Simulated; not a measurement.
# The potential across Pd(511)

A slab of Pd(511) between vacuum on both sides (PBE-D3(BJ), 22 × 8 k-points in the plane). The curve is the electrostatic potential energy of an electron, averaged over planes parallel to the surface; zero is the Fermi level.

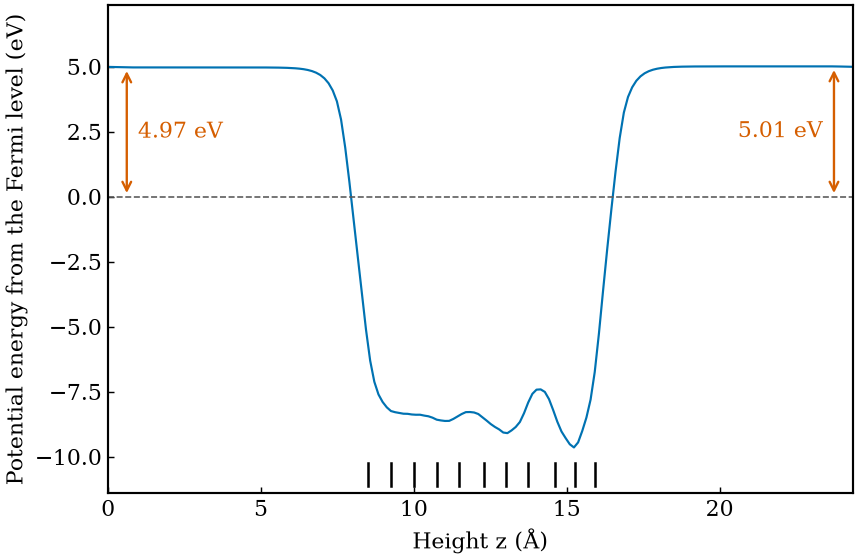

Away from the slab the potential is flat, and its height above the Fermi level is the work function: 5.01 eV on the upper face and 4.97 eV on the lower one. The difference of 0.04 eV is the step that the slab's dipole makes between its two sides. The ticks at the foot mark the 11 atomic layers, 7.4 Å from the first to the last. Near the lower face the layers keep the bulk's spacing, near the upper one they are relaxed. Near the atoms the curve depends on how their cores are smoothed; only its flat parts count here.

Unless a measurement is named, the values are calculated.

The run (SCF and DOS, PBE-D3(BJ), Pd, 11 atoms, k-mesh 22×8×1, cutoff 420 eV) took 5.4 min on 4 threads of AMD EPYC 7R43 (Zen 3), shared host.
